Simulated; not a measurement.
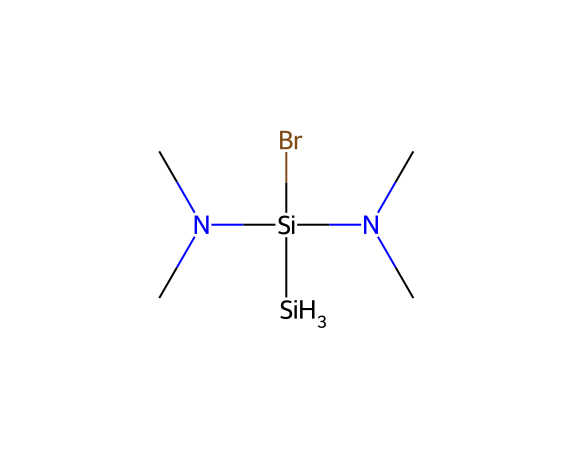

Figure made from data computed with an electronic-structure code.

Transcribe the drawing into SMILES.

Answer. CN(C)[Si]([SiH3])(Br)N(C)C

What is the molecular formula?

Answer. C4H15BrN2Si2.

The PBE0-D4/def2-TZVP relaxation behind this (24 atoms in its input) took 2.2 min on one NVIDIA H100 GPU, with 4 threads (processor not recorded). The GPU was shared with other jobs. The program was a development build.
